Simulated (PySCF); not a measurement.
# Pb···C₃H₃O₂ (charge +3): what the fields show

The calculation's input:

```
mol = gto.M(atom='''
Pb    -0.00000    -0.00000    -1.34293
O      1.34804    -0.00000     1.12631
O     -1.34804     0.00000     1.12631
C      1.35024    -0.00000     2.33749
C     -1.35024     0.00000     2.33749
C     -0.00000     0.00000     3.07878
H      2.27769    -0.00000     2.95332
H     -2.27769     0.00000     2.95332
H     -0.00000     0.00000     4.19267''',
    basis={'Pb': 'def2-SVP', 'O': 'def2-SVP', 'C': 'def2-SVP', 'H': 'def2-SVP'},
    ecp={'Pb': 'def2-SVP'},
    charge=3, spin=0)
mf = dft.RKS(mol, xc='PBE0')
mf.grids.atom_grid = (75, 302)  # f atoms: at least (60, 302), unpruned
mf = mf.density_fit()  # Pb def2-universal-JKFIT, O def2-universal-JKFIT, C def2-universal-JKFIT, H def2-universal-JKFIT
mf.conv_tol = 1e-09; mf.max_cycle = 55
mf.kernel(dm0)
```

Launched as:

```sh
OMP_NUM_THREADS=2 python run.py
```

Core potentials replace the inner electrons of Pb.

Method: RKS PBE0, Pb def2-SVP with ECP60, O def2-SVP, C def2-SVP, H def2-SVP; non-relativistic Hamiltonian with scalar-relativistic core potentials where named; density fitting (PySCF 2.14.0).

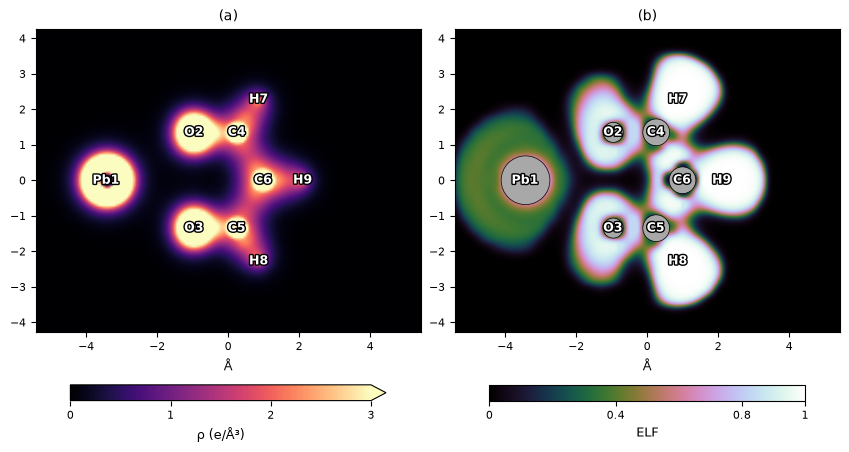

Figure 1. (a) electron density; (b) ELF on the molecular plane. Grey discs cover the atomic cores in the ELF map.

**What does the map show?**

- The section cuts through Pb, O, C and H sites.
- C–O (1.21 Å): ρ at the midpoint is about 3.3 e/Å³; the ELF peaks at about 0.85 between the atoms: a multiple bond.
- C–C (1.54 Å): the density is about 1.7 e/Å³ at the midpoint; the ELF peaks at about 1 between the atoms: a covalent bond.
- C–H (1.11 Å): ρ at the midpoint is about 2.1 e/Å³; the ELF climbs to about 1 towards the hydrogen, as it does in any bond to H: a covalent bond by its length.
- The ELF also peaks beside O3 and O2, away from the bonds: lone-pair regions.

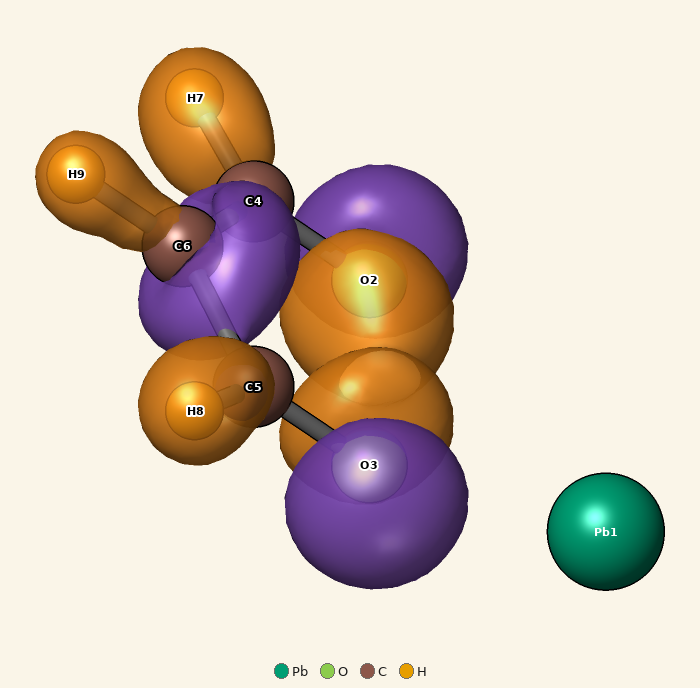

Figure 2. The HOMO−1 at ±0.15 Å⁻³ᐟ² (orange and purple are the two phases), seen at an oblique angle.

**Describe this orbital and give its energy.**

It lies mainly on O2 (about 30 %), O3 (about 30 %), C6 (about 10 %), C4 (about 5 %) and C5 (about 5 %); it is symmetric in the molecular plane (an in-plane orbital: σ, lone-pair or in-plane π type). Its energy is −23.91 eV.

The PySCF run behind this (9 atoms in its input) took 19 s on 2 threads of Arm Neoverse V1. The host was shared, so the time is rough.
